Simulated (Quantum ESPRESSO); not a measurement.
# Electron bands of InS

A single layer of InS with a hexagonal cell, 5.2 Å from its lowest to its highest nuclei; a = 3.925 Å in the plane. The plot shows bands taken from a PBE calculation with spin–orbit coupling by Quantum ESPRESSO (a plane-wave cutoff of 1088 eV). Dots are the computed points. Zero is the top of the valence band.

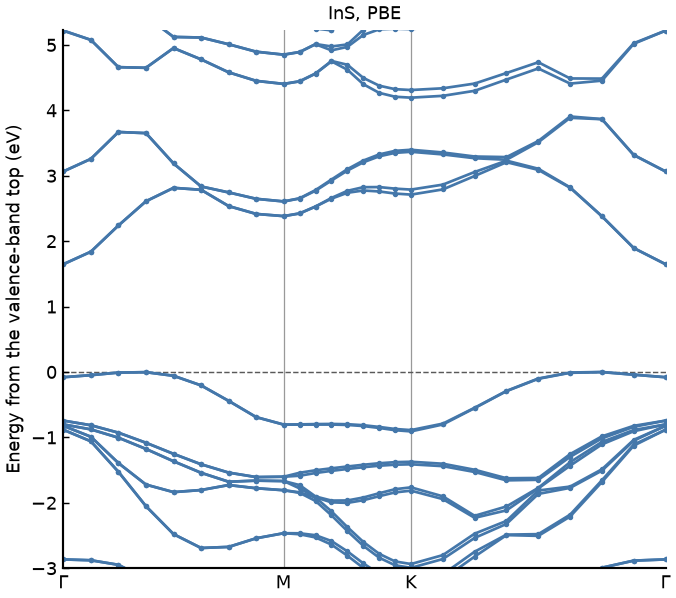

On the lines shown, the highest filled state is between Γ and K (about 25 % of the way from Γ), the lowest empty one at Γ. The gap between them is 1.65 eV and indirect; the smallest vertical gap is 1.73 eV, at Γ. Another maximum, between Γ and M (about 38 % of the way from Γ), lies only 3 meV lower. PBE as a rule gives too small a gap, so the measured one is probably larger.

Wall times in the study that this comes from, which may hold more runs than are used here (Quantum ESPRESSO's pw.x, PBE, spin-orbit, InS, 4 atoms, cutoff 80 Ry), all on 8 MPI ranks of Arm Neoverse V1, shared host:

| run | k-mesh | wall time |
| --- | --- | --- |
| SCF | 9×9×1 | 2.9 min |
| bands at fixed density | – | 96 s |

Each time is that of one step. Some steps read the files of earlier runs, which need not all be listed here.

[This study's Quantum ESPRESSO runs used version 7.5.]
